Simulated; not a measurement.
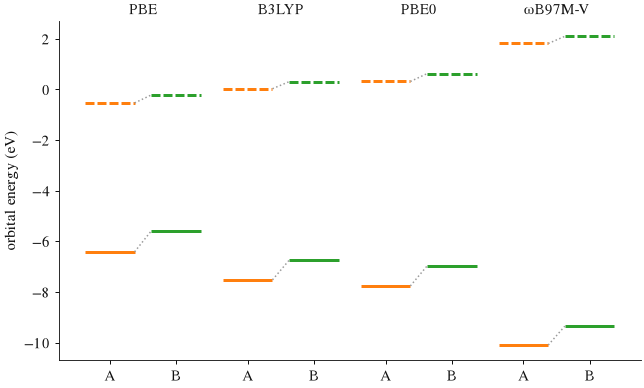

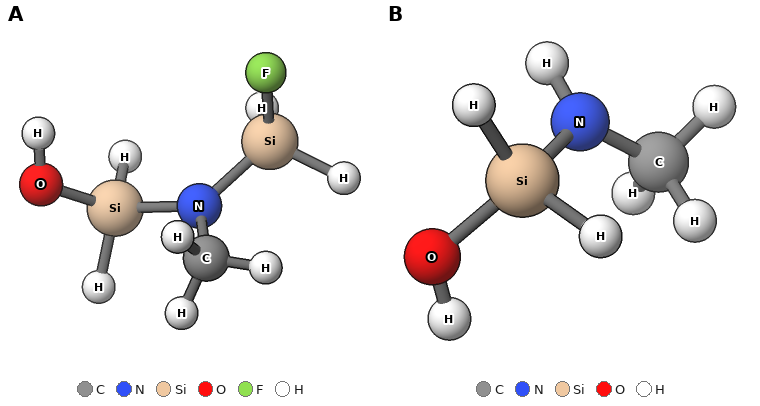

One change: A, CH₈FNOSi₂ (SMILES CN([SiH2]O)[SiH2]F), becomes B, CH₇NOSi (SMILES CN[SiH2]O). SiH₂F (bound through Si) on N is replaced by H. HOMO (solid) and LUMO (dashed) computed in def2-TZVPP at PBE0-D4/def2-TZVP geometries, both minima by their frequencies, gas phase. Empty levels above zero depend strongly on the basis.

Question: What does the change do to HOMO and LUMO?

Answer: PBE: the HOMO rises by 0.82 eV, the LUMO rises by 0.31 eV, and the separation goes from 5.88 to 5.37 eV. B3LYP: the HOMO rises by 0.77 eV, the LUMO rises by 0.28 eV, and the separation goes from 7.55 to 7.05 eV. PBE0: the HOMO rises by 0.78 eV, the LUMO rises by 0.31 eV, and the separation goes from 8.07 to 7.60 eV. ωB97M-V: the HOMO rises by 0.75 eV, the LUMO rises by 0.28 eV, and the separation goes from 11.91 to 11.44 eV.

Question: Do the functionals agree on the effect?

Answer: They agree on the direction for both levels; the HOMO shift lies between 0.75 and 0.82 eV and the LUMO shift between 0.28 and 0.31 eV, while the separations themselves differ by up to 6.1 eV between functionals.

Note: one conformer of each flexible molecule.
